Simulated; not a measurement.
# SnGe (model cell, started as wurtzite): from the cell to its phonons, part 2 of 2

Wanted: phonon frequencies of SnGe (model cell, started as wurtzite) and what follows from them.

DFT LDA, scalar-relativistic, plane waves, PAW.

So far. Step 3 (Tight relaxation): The largest force component left is 0.020 meV/Å and the pressure is 0.000 GPa, within the tolerances set. The cell now holds 27.71 Å³/atom. The relaxed cell has a = 4.268, c = 7.027 Å (conventional setting).

The structure was built from a prototype and need not be the compound's stable phase.

## (4) Linear response at the zone centre

The zone centre comes first: it holds the modes that light can see, as far as symmetry allows. No field response is asked, since the mesh shows no gap.

input.yaml

```yaml
crystal:
  lattice:
    - [4.2680191662, -2.9401e-06, 0.0]
    - [-2.1340070369, 3.6962144918, 0.0]
    - [0.0, 0.0, 7.0269472293]
  atoms:
    - { symbol: Ge, position: [0.3333333333, 0.6666666667, 0.0002705026] }
    - { symbol: Ge, position: [0.6666666667, 0.3333333333, 0.5002705026] }
    - { symbol: Sn, position: [0.3333333333, 0.6666666667, 0.3747294974] }
    - { symbol: Sn, position: [0.6666666667, 0.3333333333, 0.8747294974] }
kpoints:
  mp_grid: { grid: [12, 12, 6] }
hamiltonian:
  xc: lda
scf:
  occupations: { method: methfessel_paxton, width: 0.15 }
output:
  eigenvalues: true
phonons:
  method: dfpt
```

Command:

```sh
> dft run input.yaml --threads 4 --pin off --max-ram 7168MiB --backend cpu --events-out ev --progress --plain --runs-dir out
```

Numbers of over 12 decimals in the logs are rounded to 6 here.

Log:

```text
[...]
Crystal: 4 atoms, lattice volume = 110.854 Å³
Basis set: ecut = 420 eV, 2177 PW (Γ), exchange–correlation on 60×60×96 points (8 copies of the dense FFT grid, shifted against one another)
Bands: 34, of which v1, the nominal top of the filled ones, is band 28 counted from 1 (27 counted from 0)
Symmetry: 12 space group operations
k-points: 242 of 864 (irreducible under 2 space group operations, time reversal used)
[...]
SCF iter   1: F=—  HF=-20190.288019 eV  |F-HF|=—  |Δ(HF+E_count)|=         —  Δρ=5.58e-3  dr2=1.43e-2  ethr=1.77e-3  ⟨swp⟩=6.2  Hψ=34094  notcnv=0
[...]
SCF iter  12: F=-20190.279076 eV  HF=-20190.279076 eV  |F-HF|=0.00e0  |Δ(HF+E_count)|=  3.64e-12  S|Δr|=    0.00e0  Δρ=2.71e-8  dr2=9.13e-13  ethr=1.00e-12  ⟨swp⟩=9.9  Hψ=37571  notcnv=0
SCF 1 converged in 12 iterations: F = -20190.279076 eV  dr2 = 9.13e-13
[...]
DFPT response loops at Γ: preconditioner auto → Kerker (q_TF=auto, 2.435 Å⁻¹) (partly filled bands, converged f_vac=0.068); β = 1.00, the filter's whole step (`scf.mixing.beta` (0.50) is not read by the response loops under this deck's `scf.mixing.preconditioner`; to damp them name `kerker` or `kerker_dos`, under which they read `scf.mixing.beta`, and type it under 1.00, their step now; both keys bind the ground state too); Broyden in place of MSR1
SCF converged after 12 iterations
[...]
Free energy (F): -20190.279076 eV
[...]
Internal energy: -20190.279516 eV  (E = F + TS)
E sigma→0 (E₀):  -20190.279186 eV
Entropy (-TS):   0.000440 eV (0.110 meV/atom)
Fermi energy:    8.169555 eV
[...]
--- Band table (eV; the first three rows and the last of 242) ---
  k-point 0: bands = [... 24 lower, 6.8179, 7.5338, 7.8698, 8.0582, 8.2777, 8.2777, 10.3194, 10.3194, ... 2 higher]
  k-point 1: bands = [... 24 lower, 6.8861, 6.8861, 7.9492, 8.1194, 8.1194, 8.8730, 10.4773, 10.4773, ... 2 higher]
  k-point 2: bands = [... 24 lower, 7.0849, 7.0849, 7.7686, 7.7686, 8.1832, 8.9451, 10.8477, 10.8477, ... 2 higher]
  k-point 241: bands = [... 24 lower, 4.7794, 4.7794, 6.0899, 6.0899, 9.4946, 9.4946, 11.9449, 11.9449, ... 2 higher]
--- Phonons (Γ-DFPT): 4 representative perturbations + reference, on 242 of 864 k-points (Σ response iterations 12) ---
  k mesh reduced under 2 symmetry operations, with k and −k counted as one. Each operation leaves every solved perturbation unchanged. A smaller set is not used because it would not reduce the number of displacements times k-points to solve
  ASR residual: 6.261e-5 → 0.000e0 eV/Å²; symmetrization residual: 1.985e-4 eV/Å²
  ASR residual per site (eV/Å²): 6.26e-5 6.26e-5 3.66e-5 3.66e-5
  Γ frequencies (cm⁻¹): 0.00 0.00 0.00 36.97 36.97 158.23 207.70 226.98 226.98 237.22 237.22 238.26
  non-analytic LO–TO correction: not included (Born effective charges unavailable; polar crystals: no LO–TO splitting at Γ)
```

Wall time 1.9 min (4 threads of Arm Neoverse V2, shared host); peak memory 3 GiB.

This step gave:

```yaml
sum_rule_residual_before_enforcement: 6.26e-5 eV/Å²
point_group: 6mm
highest_optical_mode_at_the_zone_centre_no_lo_to_term: 238.3 cm⁻¹
lowest_optical_zone_centre_mode: 36.97 cm⁻¹
```

Patterns of degenerate modes are one choice out of their space. Modes at Γ, with each element's share of the kinetic energy:

| mode | frequency (cm⁻¹) | symmetry | Ge % | Sn % |
| --- | --- | --- | --- | --- |
| 1 | 0.0 | acoustic | 38 | 62 |
| 2 | 0.0 | acoustic | 38 | 62 |
| 3 | 0.0 | acoustic | 38 | 62 |
| 4 | 37.0 | E2 | 37 | 63 |
| 5 | 37.0 | E2 | 37 | 63 |
| 6 | 158.2 | B1 | 9 | 91 |
| 7 | 207.7 | B1 | 91 | 9 |
| 8 | 227.0 | E2 | 62 | 38 |
| 9 | 227.0 | E2 | 62 | 38 |
| 10 | 237.2 | E1 | 62 | 38 |
| 11 | 237.2 | E1 | 62 | 38 |
| 12 | 238.3 | A1 | 62 | 38 |

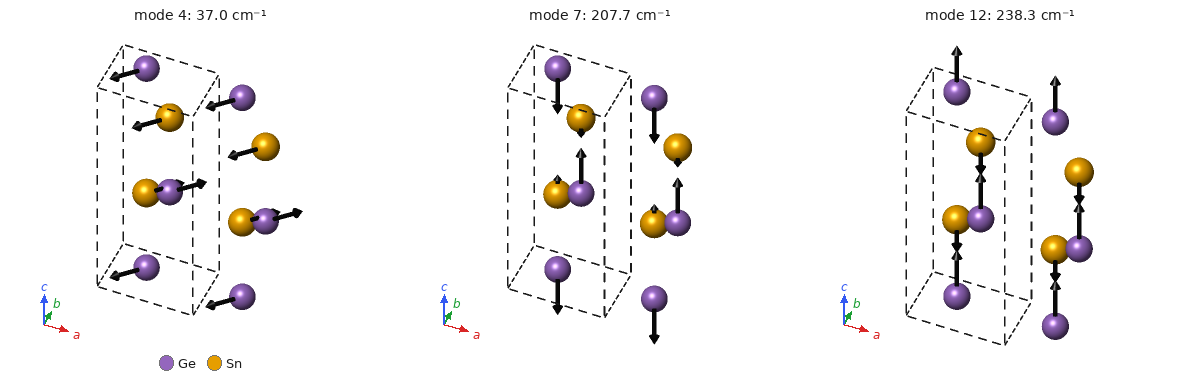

Displacement patterns of modes 4, 7 and 12 at Γ; arrows are exaggerated. 2×1×1 cells are drawn. Some periodic images of atoms are drawn too.

Before it was imposed, the acoustic sum rule was missed by 6.3e-5 eV/Å². Small misses are needed for a sound result but don't prove that mesh and cutoff are converged. The lowest optical mode is real, 37.0 cm⁻¹.

## (5) The dispersion

The mesh has a single point along some directions, so zone-edge points there are not solved. Linear response on a 2×2×1 q mesh gives force constants as far as a supercell of that size would.

Changes to input.yaml since step 4:

```diff
@@ -20 +20,9 @@
   method: dfpt
+  qmesh: [2, 2, 1]
+  temperatures: { t_max: 1000, t_step: 50 }
+  qpath:
+    path:
+      - [[0.0, 0.0, 0.0], [0.5, 0.0, 0.0], [0.33333333, 0.33333333, 0.0], [0.0, 0.0, 0.0], [0.0, 0.0, 0.5], [0.5, 0.0, 0.5], [0.33333333, 0.33333333, 0.5], [0.0, 0.0, 0.5]]
+      - [[0.5, 0.0, 0.5], [0.5, 0.0, 0.0]]
+      - [[0.33333333, 0.33333333, 0.5], [0.33333333, 0.33333333, 0.0]]
+    npoints: 10
```

Log:

```text
[...]
Crystal: 4 atoms, lattice volume = 110.854 Å³
Basis set: ecut = 420 eV, 2177 PW (Γ), exchange–correlation on 60×60×96 points (8 copies of the dense FFT grid, shifted against one another)
Bands: 34, of which v1, the nominal top of the filled ones, is band 28 counted from 1 (27 counted from 0)
Symmetry: 12 space group operations
k-points: 76 of 864 (time reversal used)
[...]
SCF iter   1: F=—  HF=-20190.288032 eV  |F-HF|=—  |Δ(HF+E_count)|=         —  Δρ=5.58e-3  dr2=1.43e-2  ethr=1.77e-3  ⟨swp⟩=6.2  Hψ=10678  notcnv=0
[...]
SCF iter  12: F=-20190.279076 eV  HF=-20190.279076 eV  |F-HF|=7.28e-12  |Δ(HF+E_count)|=  1.82e-11  S|Δr|=    0.00e0  Δρ=2.67e-8  dr2=8.97e-13  ethr=1.00e-12  ⟨swp⟩=9.6  Hψ=11617  notcnv=0
SCF 1 converged in 12 iterations: F = -20190.279076 eV  dr2 = 8.97e-13
[...]
phonons: the bands overlap, so this run is a metal and interpolates without the dipole-dipole term. If the crystal is really an insulator or semiconductor, its LO-TO splitting is missing
NSCF: frozen V_eff on 76 k-points
[...]
DFPT response loops at q = (0, 0, 0) (fractional): preconditioner auto → Kerker (q_TF=auto, 2.435 Å⁻¹) (partly filled bands, converged f_vac=0.068); β = 1.00, the filter's whole step (`scf.mixing.beta` (0.50) is not read by the response loops under this deck's `scf.mixing.preconditioner`; to damp them name `kerker` or `kerker_dos`, under which they read `scf.mixing.beta`, and type it under 1.00, their step now; both keys bind the ground state too); Broyden in place of MSR1
[...]
SCF converged after 12 iterations
[...]
Free energy (F): -20190.279076 eV
[...]
Internal energy: -20190.279516 eV  (E = F + TS)
E sigma→0 (E₀):  -20190.279186 eV
Entropy (-TS):   0.000440 eV (0.110 meV/atom)
Fermi energy:    8.169555 eV
[...]
--- Band table (eV; the first three rows and the last of 76) ---
  k-point 0: bands = [... 24 lower, 6.8179, 7.5338, 7.8698, 8.0582, 8.2777, 8.2777, 10.3194, 10.3194, ... 2 higher]
  k-point 1: bands = [... 24 lower, 6.8861, 6.8861, 7.9492, 8.1194, 8.1194, 8.8730, 10.4773, 10.4773, ... 2 higher]
  k-point 2: bands = [... 24 lower, 7.0849, 7.0849, 7.7686, 7.7686, 8.1832, 8.9451, 10.8477, 10.8477, ... 2 higher]
  k-point 75: bands = [... 24 lower, 4.3067, 4.3067, 6.3234, 6.3234, 9.2456, 9.2456, 11.9041, 11.9041, ... 2 higher]
--- Phonons (Γ-DFPT): 4 representative perturbations + reference (Σ response iterations 12) ---
  ASR residual: 4.257e-5 → 0.000e0 eV/Å²; symmetrization residual: 1.029e-5 eV/Å²
  ASR residual per site (eV/Å²): 4.26e-5 4.26e-5 2.50e-5 2.50e-5
[...]
--- Phonons (arbitrary-q DFPT): 2 irreducible q on the 2×2×1 mesh ---
  q = [0.0000, 0.0000, 0.0000] (star 1, of the zone-centre solve; hermiticity 9.77e-7, symmetrization 4.88e-7): 0.00 0.00 0.00 36.97 36.97 158.23 207.70 226.98 226.98 237.22 237.22 238.26
  q = [0.0000, -0.5000, 0.0000] (star 3, 6 solved perturbations in 2228 linear systems a pass and spin channel, the states on 436 of 864 k-point pairs; hermiticity 2.62e-6, symmetrization 1.88e-6): 39.94 47.16 69.00 72.28 132.84 150.75 195.77 202.39 222.93 226.25 231.44 233.44
  sum rule: each row above includes the acoustic sum rule's correction from the zone centre's row sums; it moved no ω² by more than (0.40 cm⁻¹)²
  mesh force constants: q→R imaginary residual 1.83e-17; ASR residual 4.257e-5 → 0.000e0 eV/Å²; symmetrization residual 1.066e-14 eV/Å²
  interpolated dispersion: 93 rows × 12 modes
  density of states and harmonic sums: on the 18×18×9 q-mesh, interpolated from the force constants of a 2×2×1 supercell (no non-analytic term)
  largest difference from the sums on the solved wave vectors: F 1.72e-1 eV, S 2.36e-4 and C_V 6.45e-5 eV/K
  zero-point energy: 0.111776 eV/cell   skipped modes (ω ≤ 0): 3   left out of the sums: 8.57e-5 of the cell's modes: C_V's classical limit lies that fraction below 3 k_B per atom; for a crystal, a wire or a layer, F and S can be off by more, and a phonons.interpolated_qmesh denser along its periods is the remedy for the sampling
```

Run time: 4.9 min. Hardware: 4 threads; peak memory 3.7 GiB; 19 min of CPU time.

Numbers from this step:

```
sum-rule residual before enforcement                          : 4.26e-5 eV/Å²
lowest mode on the q mesh (acoustic modes at Γ apart)         : 36.97 cm⁻¹
highest frequency at a solved wavevector (no LO-TO term at Γ) : 238.3 cm⁻¹
```

Frequencies (cm⁻¹) solved at each irreducible wavevector; negative means imaginary. Frequencies by wavevector, by row:

| q in reciprocal lattice units | star | mode 1 | mode 2 | mode 3 | mode 4 | mode 10 | mode 11 | mode 12 |
| --- | --- | --- | --- | --- | --- | --- | --- | --- |
| 0 0 0 | 1 | 0 | 0 | 0 | 37 | 237.2 | 237.2 | 238.3 |
| 0 -0.5 0 | 3 | 39.9 | 47.2 | 69 | 72.3 | 226.2 | 231.4 | 233.4 |

Symmetry leaves 2 wavevectors to solve. The lowest mode among them, the acoustic zeros apart, lies at Γ and is real, 37.0 cm⁻¹.

## (6) Another isotope, element Ge, natural mass 72.63 amu

An isotope changes the mass and not the force constants, so no new electronic calculation is needed; the shifts show which modes move this element.

The same force constants with the mass of Ge changed from 72.630 to 75.921 u (phonopy, no LO-TO term). Both lists are sorted by frequency; levels can cross, so a row need not hold one and the same mode. Modes under 3 cm⁻¹ are left out. Isotope shifts, by row:

| q | rank | natural mass (cm⁻¹) | changed mass (cm⁻¹) |
| --- | --- | --- | --- |
| 0 0 0 | 4 | 36.97 | 36.66 |
| 0 0 0 | 5 | 36.97 | 36.66 |
| 0 0 0 | 6 | 158.2 | 157.9 |
| 0 0 0 | 7 | 207.7 | 203.6 |
| 0 0 0 | 8 | 227 | 223.9 |
| 0 0 0 | 9 | 227 | 223.9 |
| 0 0 0 | 10 | 237.2 | 234 |
| 0 0 0 | 11 | 237.2 | 234 |
| 0 0 0 | 12 | 238.3 | 235 |
| 0 -0.5 0 | 1 | 39.94 | 39.61 |
| 0 -0.5 0 | 2 | 47.16 | 46.77 |
| 0 -0.5 0 | 3 | 69 | 68.47 |
| 0 -0.5 0 | 4 | 72.28 | 71.73 |
| 0 -0.5 0 | 5 | 132.8 | 132 |
| 0 -0.5 0 | 6 | 150.8 | 150.5 |
| 0 -0.5 0 | 7 | 195.8 | 191.8 |
| 0 -0.5 0 | 8 | 202.4 | 199.2 |
| 0 -0.5 0 | 9 | 222.9 | 219.8 |
| 0 -0.5 0 | 10 | 226.2 | 223 |
| 0 -0.5 0 | 11 | 231.4 | 228.3 |
| 0 -0.5 0 | 12 | 233.4 | 230.1 |

A mode of this element alone would shift by -2.19 %. The highest zone-centre frequency without the field goes from 238.3 to 235.0 cm⁻¹ (-1.4 %). The product of the frequency ratios over all optical modes at Γ is 0.898; the product rule, (m/m′)^(3k/2) (M′/M)^(3/2) with k = 2 such atoms and M the mass of the cell, gives 0.898.

## (7) Another isotope, element Sn, natural mass 118.71 amu

The same for Sn, from 118.71 to 123.91 u.

A mode of this element alone would shift by -2.12 %. The highest zone-centre frequency without the field goes from 238.3 to 236.3 cm⁻¹ (-0.8 %). The product of the frequency ratios over all optical modes at Γ is 0.915; the product rule, (m/m′)^(3k/2) (M′/M)^(3/2) with k = 2 such atoms and M the mass of the cell, gives 0.915.

## (8) What came out

| Property | Result |
| --- | --- |
| space group after relaxation (within 0.01 Å) | P6_3mc |
| volume per atom | 27.7 Å³ |
| electronic character | no gap on this mesh |
| highest optical mode at the zone centre (no LO-TO term) | 238 cm⁻¹ |
| lowest optical zone-centre mode | 37.0 cm⁻¹ |
| lowest mode on the q mesh (acoustic modes at Γ apart) | 37.0 cm⁻¹ |
| imaginary modes on the 2×2×1 q mesh | none |

**Reading.** The structure is a minimum as far as tested: no mode is imaginary at the 2 irreducible wavevectors of the 2×2×1 mesh, and the softest away from the acoustic zeros lies at 37 cm⁻¹. The optical modes at Γ span 37 to 238 cm⁻¹. The q mesh is too sparse to interpolate, so only the solved wavevectors are given. Where the functional closes the gap at Γ, the partly filled states at that one point of a Γ-centred mesh soften the zone-centre modes by up to a few per cent. With no gap, or one that is small against the smearing, the frequencies hang on the k mesh and the smearing, most of all near Kohn anomalies. Spin-orbit coupling is left out, which can matter for the heavy elements here. The starting cell was built on a prototype and not taken from a measurement, so the phase need not exist. These are harmonic frequencies at zero temperature: anharmonic shifts, linewidths and thermal expansion are left out.

[Logs are printed without paths, hosts, clocks, repeated set-up lines and the standing remarks that a program may print on its own settings, such as how far it seeks lower states.]

[Hosts, paths, dates, database ids (printed as entryN), source tags and the programs' standing remarks are cut or masked in the printed files.]
